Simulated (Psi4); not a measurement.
## Energy and gradient calculation of CH$_{7}$ClSi$_{2}$

CH$_{7}$ClSi$_{2}$, SMILES C[SiH2][SiH2]Cl, computed with HF/aug-cc-pVDZ, RHF (Psi4 1.11).

The geometry comes from this level: PBE0-D4/def2-TZVP.

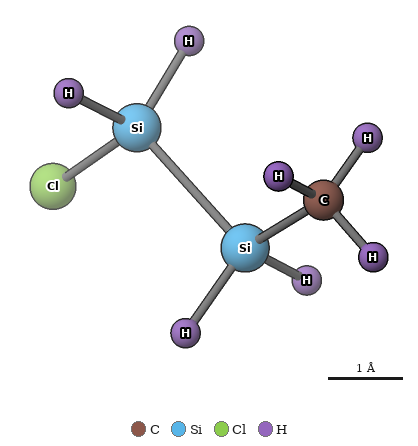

*The structure (ball-and-stick view, seen at a tilt).*

## Results in brief

```tsv
quantity	value
outcome	converged
total energy	−1079.371110 hartree
basis functions	167
largest force	0.799 eV/Å
HOMO	−10.65 eV
LUMO	0.89 eV
dipole moment	2.60 D
hardware	1 thread of Intel Xeon (Granite Rapids), 16 GiB of memory available, shared host
wall time	5.4 s
peak memory	0.43 GiB
```

## Input file (run.py)
```python
import psi4

psi4.set_memory(1600000000)
psi4.set_num_threads(1)
psi4.set_output_file('ch7clsi2.out', False)

m = psi4.geometry("""
0 1
C     -0.678900     1.645700     0.279900
Si    -0.473800     0.059900    -0.701800
Si     0.951800    -1.442200     0.388900
Cl     1.133200    -3.151300    -0.758900
H     -1.106900     1.443800     1.264100
H     -1.345300     2.334100    -0.244900
H      0.281900     2.145300     0.420800
H      0.103800     0.342100    -2.044800
H     -1.787100    -0.614900    -0.894200
H      2.316900    -0.884800     0.579400
H      0.429600    -1.850800     1.719500
units angstrom
symmetry c1
""")

options = {'basis': 'aug-cc-pVDZ', 'scf_type': 'df'}
psi4.set_options(options)

energy_value = psi4.gradient('scf')
print('gradient / Eh bohr^-1')
print(energy_value.np.round(6))
```

Launch command:
```bash
python run.py
```

## The program's output
```
Psi4 1.11 release

gradient() will perform analytic gradient computation.

   => Loading Basis Set <=

    Name: AUG-CC-PVDZ
    Role: ORBITAL
    Keyword: BASIS

         ---------------------------------------------------------
                                   SCF
                              RHF Reference
                        1 Threads,   1525 MiB Core
         ---------------------------------------------------------

  ==> Geometry <==

    Molecular point group: c1
    Full point group: C1

    Geometry (in Angstrom), charge = 0, multiplicity = 1:

       Center              X                  Y                   Z               Mass
    ------------   -----------------  -----------------  -----------------  -----------------
         C           -1.076591520674     2.793060727676     0.562929608364    12.000000000000
         SI          -0.871491520674     1.207260727676    -0.418770391636    27.976926534650
         SI           0.554108479326    -0.294839272324     0.671929608364    27.976926534650
         CL           0.735508479326    -2.003939272324    -0.475870391636    34.968852682000
         H           -1.504591520674     2.591160727676     1.547129608364     1.007825032230
         H           -1.742991520674     3.481460727676     0.038129608364     1.007825032230
         H           -0.115791520674     3.292660727676     0.703829608364     1.007825032230
         H           -0.293891520674     1.489460727676    -1.761770391636     1.007825032230
         H           -2.184791520674     0.532460727676    -0.611170391636     1.007825032230
         H            1.919208479326     0.262560727676     0.862429608364     1.007825032230
         H            0.031908479326    -0.703439272324     2.002529608364     1.007825032230

  Running in c1 symmetry.

  Rotational constants: A =      0.31281  B =      0.04426  C =      0.04015 [cm^-1]
  Rotational constants: A =   9377.93164  B =   1326.85041  C =   1203.51998 [MHz]
  Nuclear repulsion =  262.849092404268902

  Charge       = 0
  Multiplicity = 1
  Electrons    = 58
  Nalpha       = 29
  Nbeta        = 29

  ==> Algorithm <==

  SCF Algorithm Type is DF.
  DIIS enabled.
  MOM disabled.
  Fractional occupation disabled.
  Guess Type is SAD.
  Energy threshold   = 1.00e-08
  Density threshold  = 1.00e-08
  Integral threshold = 1.00e-12

  ==> Primary Basis <==

  Basis Set: AUG-CC-PVDZ
    Blend: AUG-CC-PVDZ
    Number of shells: 77
    Number of basis functions: 167
    Number of Cartesian functions: 175
    Spherical Harmonics?: true
    Max angular momentum: 2

   => Loading Basis Set <=

    Name: (AUG-CC-PVDZ AUX)
    Role: JKFIT
    Keyword: DF_BASIS_SCF

  ==> Integral Setup <==

  DFHelper Memory: AOs need 0.150 GiB; user supplied 1.118 GiB.
  SCF_SUBTYPE=INCORE selected. In-core MEM_DF algorithm will be used.
  Using in-core AOs.

  ==> MemDFJK: Density-Fitted J/K Matrices <==

    J tasked:                   Yes
    K tasked:                   Yes
    wK tasked:                   No
    Memory [MiB]:              1144
    Algorithm:                 Core
    Schwarz Cutoff:           1E-12
    Mask sparsity (%):       1.4845
    Fitting Condition:        1E-10

   => Auxiliary Basis Set <=

  Basis Set: (AUG-CC-PVDZ AUX)
    Blend: AUG-CC-PVDZ-JKFIT
    Number of shells: 232
    Number of basis functions: 694
    Number of Cartesian functions: 796
    Spherical Harmonics?: true
    Max angular momentum: 3

  Minimum eigenvalue in the overlap matrix is 2.2866935651E-04.
  Reciprocal condition number of the overlap matrix is 1.9512851583E-05.
    Using symmetric orthogonalization.

  ==> Pre-Iterations <==

  SCF Guess: Superposition of Atomic Densities via on-the-fly atomic UHF (no occupation information).

   -------------------------
    Irrep   Nso     Nmo
   -------------------------
     A        167     167
   -------------------------
    Total     167     167
   -------------------------

  ==> Iterations <==

                           Total Energy        Delta E     RMS |[F,P]|

   @DF-RHF iter SAD: -1078.73645021347352   -1.07874e+03   0.00000e+00
   @DF-RHF iter   1: -1079.25511226385402   -5.18662e-01   2.37170e-03 ADIIS/DIIS
   @DF-RHF iter   2: -1079.35149610105373   -9.63838e-02   1.00903e-03 ADIIS/DIIS
   @DF-RHF iter   3: -1079.36918945091202   -1.76933e-02   2.15695e-04 ADIIS/DIIS
   @DF-RHF iter   4: -1079.37105900981373   -1.86956e-03   3.56036e-05 DIIS
   @DF-RHF iter   5: -1079.37110653358332   -4.75238e-05   9.31869e-06 DIIS
   @DF-RHF iter   6: -1079.37111017467623   -3.64109e-06   1.62159e-06 DIIS
   @DF-RHF iter   7: -1079.37111030527990   -1.30604e-07   3.89358e-07 DIIS
   @DF-RHF iter   8: -1079.37111031297786   -7.69796e-09   1.05812e-07 DIIS
   @DF-RHF iter   9: -1079.37111031355130   -5.73436e-10   3.03700e-08 DIIS
   @DF-RHF iter  10: -1079.37111031360905   -5.77529e-11   8.27058e-09 DIIS
  Energy and wave function converged.

  ==> Post-Iterations <==

    Orbital Energies [Eh]
    ---------------------

    Doubly Occupied:

       1A   -104.821743     2A    -68.822076     3A    -68.784432
       4A    -11.229152     5A    -10.549913     6A     -8.017185
       7A     -8.014604     8A     -8.014597     9A     -6.167051
      10A     -6.133336    11A     -4.273875    12A     -4.272376
      13A     -4.272125    14A     -4.239249    15A     -4.239207
      16A     -4.239076    17A     -1.092934    18A     -0.962014
      19A     -0.743599    20A     -0.668945    21A     -0.576622
      22A     -0.572328    23A     -0.524194    24A     -0.523943
      25A     -0.483521    26A     -0.474193    27A     -0.465235
      28A     -0.443186    29A     -0.391529

    Virtual:

      30A      0.032579    31A      0.043166    32A      0.050451
      33A      0.053584    34A      0.062817    35A      0.070644
      36A      0.073655    37A      0.075049    38A      0.084371
      39A      0.098064    40A      0.103712    41A      0.107142
      42A      0.112801    43A      0.119419    44A      0.141864
      45A      0.150694    46A      0.153205    47A      0.164002
      48A      0.167451    49A      0.167549    50A      0.174904
      51A      0.192038    52A      0.200608    53A      0.203897
      54A      0.205635    55A      0.221727    56A      0.229129
      57A      0.237651    58A      0.240665    59A      0.264940
      60A      0.282315    61A      0.294434    62A      0.300917
      63A      0.316491    64A      0.336676    65A      0.352735
      66A      0.368203    67A      0.380216    68A      0.394270
      69A      0.407705    70A      0.408915    71A      0.413950
      72A      0.417309    73A      0.430130    74A      0.444028
      75A      0.451657    76A      0.452797    77A      0.473498
      78A      0.490360    79A      0.496679    80A      0.503898
      81A      0.513941    82A      0.531253    83A      0.535759
      84A      0.538136    85A      0.542295    86A      0.552783
      87A      0.572598    88A      0.576528    89A      0.585137
      90A      0.588831    91A      0.596919    92A      0.604760
      93A      0.619727    94A      0.622329    95A      0.645570
      96A      0.658543    97A      0.660887    98A      0.694050
      99A      0.708730   100A      0.710135   101A      0.723757
     102A      0.727470   103A      0.739766   104A      0.770254
     105A      0.792852   106A      0.794907   107A      0.810610
     108A      0.817829   109A      0.846206   110A      0.846611
     111A      0.867802   112A      0.875801   113A      0.937618
     114A      0.950569   115A      0.963201   116A      0.991921
     117A      0.997464   118A      1.045731   119A      1.050925
     120A      1.064813   121A      1.112951   122A      1.153028
     123A      1.156070   124A      1.159972   125A      1.185624
     126A      1.225464   127A      1.296313   128A      1.319923
     129A      1.396155   130A      1.397755   131A      1.411130
     132A      1.420158   133A      1.492184   134A      1.509746
     135A      1.534193   136A      1.543338   137A      1.556857
     138A      1.559462   139A      1.589426   140A      1.776099
     141A      1.797424   142A      1.814249   143A      1.863013
     144A      1.897191   145A      1.923403   146A      1.954731
     147A      1.985933   148A      2.008887   149A      2.046821
     150A      2.061987   151A      2.097338   152A      2.109590
     153A      2.133548   154A      2.142616   155A      2.153531
     156A      2.219045   157A      2.224803   158A      2.234527
     159A      2.325585   160A      2.328960   161A      2.412187
     162A      2.443195   163A      2.548271   164A      2.555279
     165A      2.841215   166A      2.967445   167A      2.970055

    Final Occupation by Irrep:
              A
    DOCC [    29 ]
    NA   [    29 ]
    NB   [    29 ]

  @DF-RHF Final Energy: -1079.37111031360905

   => Energetics <=

    Nuclear Repulsion Energy =            262.8490924042689016
    One-Electron Energy =               -2016.4159246710451043
    Two-Electron Energy =                 674.1957219531672081
    Total Energy =                      -1079.3711103136088241

Computation Completed

Properties will be evaluated at   0.000000,   0.000000,   0.000000 [a0]

Properties computed using the SCF density matrix

 Multipole Moments:

 ------------------------------------------------------------------------------------
     Multipole            Electronic (a.u.)      Nuclear  (a.u.)        Total (a.u.)
 ------------------------------------------------------------------------------------

 L = 1.  Multiply by 2.5417464519 to convert [e a0] to [Debye]
 Dipole X            :          4.1050608           -4.3278663           -0.2228055
 Dipole Y            :        -11.2009599           12.1162100            0.9152501
 Dipole Z            :         -2.6447672            3.0483499            0.4035827
 Magnitude           :                                                    1.0247946

 ------------------------------------------------------------------------------------

	total time  =          3 seconds =       0.05 minutes

         ------------------------------------------------------------
                                   SCF GRAD
         ------------------------------------------------------------

  ==> Geometry <==

    Molecular point group: c1
    Full point group: C1

    Geometry (in Angstrom), charge = 0, multiplicity = 1:

       Center              X                  Y                   Z               Mass
    ------------   -----------------  -----------------  -----------------  -----------------
         C           -1.076591520674     2.793060727676     0.562929608364    12.000000000000
         SI          -0.871491520674     1.207260727676    -0.418770391636    27.976926534650
         SI           0.554108479326    -0.294839272324     0.671929608364    27.976926534650
         CL           0.735508479326    -2.003939272324    -0.475870391636    34.968852682000
         H           -1.504591520674     2.591160727676     1.547129608364     1.007825032230
         H           -1.742991520674     3.481460727676     0.038129608364     1.007825032230
         H           -0.115791520674     3.292660727676     0.703829608364     1.007825032230
         H           -0.293891520674     1.489460727676    -1.761770391636     1.007825032230
         H           -2.184791520674     0.532460727676    -0.611170391636     1.007825032230
         H            1.919208479326     0.262560727676     0.862429608364     1.007825032230
         H            0.031908479326    -0.703439272324     2.002529608364     1.007825032230

  Nuclear repulsion =  262.849092404268902

  ==> Basis Set <==

  Basis Set: AUG-CC-PVDZ
    Blend: AUG-CC-PVDZ
    Number of shells: 77
    Number of basis functions: 167
    Number of Cartesian functions: 175
    Spherical Harmonics?: true
    Max angular momentum: 2

  ==> DFJKGrad: Density-Fitted SCF Gradients <==

    Gradient:                    1
    J tasked:                  Yes
    K tasked:                  Yes
    wK tasked:                  No
    Integrals threads:           1
    Memory [MiB]:             1144
    Schwarz Cutoff:          1E-12
    Fitting Condition:       1E-10

   => Auxiliary Basis Set <=

  Basis Set: (AUG-CC-PVDZ AUX)
    Blend: AUG-CC-PVDZ-JKFIT
    Number of shells: 232
    Number of basis functions: 694
    Number of Cartesian functions: 796
    Spherical Harmonics?: true
    Max angular momentum: 3

  -Total Gradient:
     Atom            X                  Y                   Z
    ------   -----------------  -----------------  -----------------
       1        0.001208376854    -0.006303766595    -0.003273589377
       2        0.003016080250     0.002609622915     0.007079029138
       3       -0.002949737220    -0.008925480289    -0.012368842391
       4       -0.001742655571     0.013000184210     0.008107915073
       5       -0.000145739462    -0.000625633614     0.000168195374
       6       -0.000547906340     0.000023220079    -0.000889165999
       7        0.000550084646    -0.000278356717    -0.000249813220
       8       -0.000178784980    -0.000411411974     0.000552888137
       9        0.000683071805     0.000034907382     0.000009564807
      10        0.000154614201     0.000498880754     0.000374385531
      11       -0.000047404188     0.000377833841     0.000489432926

	total time  =          2 seconds =       0.03 minutes
```

## Standard output
```
gradient / Eh bohr^-1
[[ 1.2080e-03 -6.3040e-03 -3.2740e-03]
 [ 3.0160e-03  2.6100e-03  7.0790e-03]
 [-2.9500e-03 -8.9250e-03 -1.2369e-02]
 [-1.7430e-03  1.3000e-02  8.1080e-03]
 [-1.4600e-04 -6.2600e-04  1.6800e-04]
 [-5.4800e-04  2.3000e-05 -8.8900e-04]
 [ 5.5000e-04 -2.7800e-04 -2.5000e-04]
 [-1.7900e-04 -4.1100e-04  5.5300e-04]
 [ 6.8300e-04  3.5000e-05  1.0000e-05]
 [ 1.5500e-04  4.9900e-04  3.7400e-04]
 [-4.7000e-05  3.7800e-04  4.8900e-04]]
```

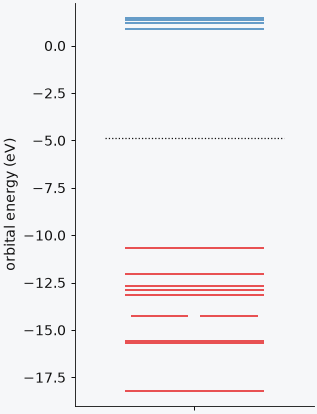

*Orbital energies near the frontier; the dotted line parts filled from empty levels, and levels within 0.02 eV of each other stand side by side.*

Highest filled −10.65 eV, lowest empty 0.89 eV, 11.54 eV apart.
